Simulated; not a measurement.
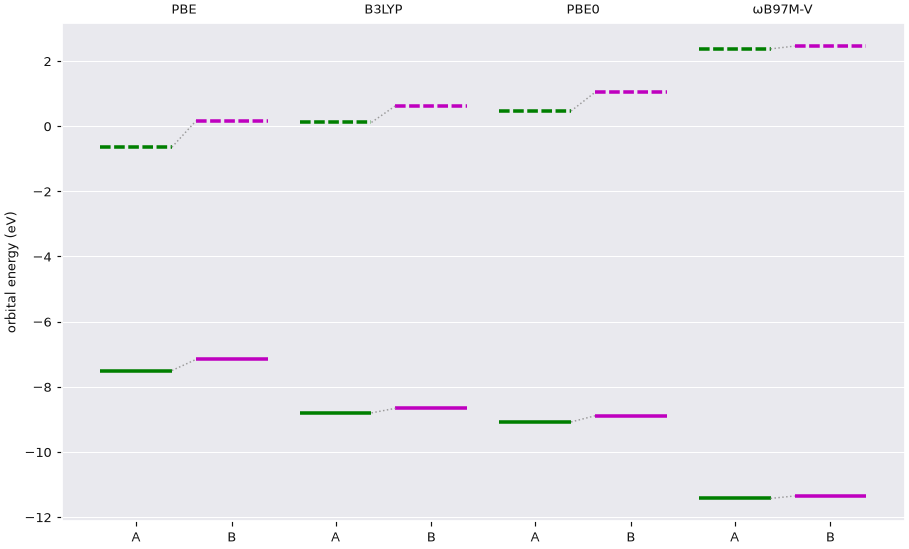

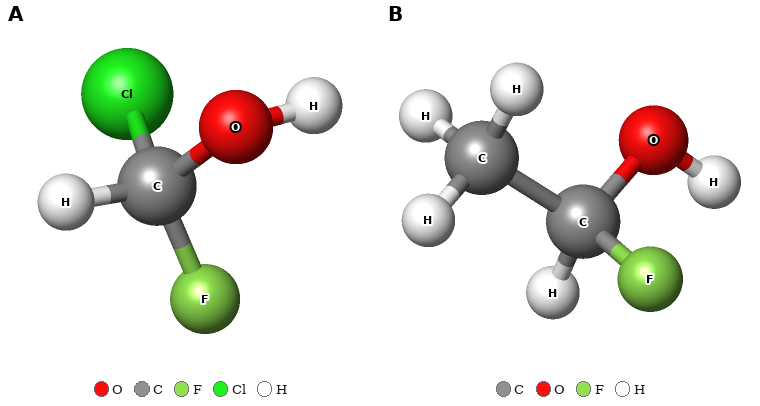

One change: A, CH₂ClFO (SMILES O[C@H](F)Cl), becomes B, C₂H₅FO (SMILES C[C@@H](O)F). Cl on C is replaced by CH₃. HOMO (solid) and LUMO (dashed) computed in def2-TZVPP at PBE0-D4/def2-TZVP geometries, both minima by their frequencies, gas phase. Empty levels above zero depend strongly on the basis.

What does the change do to HOMO and LUMO?

PBE: the HOMO rises by 0.34 eV, the LUMO rises by 0.80 eV, and the separation goes from 6.86 to 7.32 eV. B3LYP: the HOMO rises by 0.14 eV, the LUMO rises by 0.51 eV, and the separation goes from 8.92 to 9.29 eV. PBE0: the HOMO rises by 0.19 eV, the LUMO rises by 0.57 eV, and the separation goes from 9.54 to 9.93 eV. ωB97M-V: the HOMO rises by 0.07 eV, the LUMO rises by 0.09 eV, and the separation goes from 13.80 to 13.81 eV.

Do the functionals agree on the effect?

They agree on the direction for both levels; the HOMO shift lies between 0.07 and 0.34 eV and the LUMO shift between 0.09 and 0.80 eV, while the separations themselves differ by up to 6.9 eV between functionals.
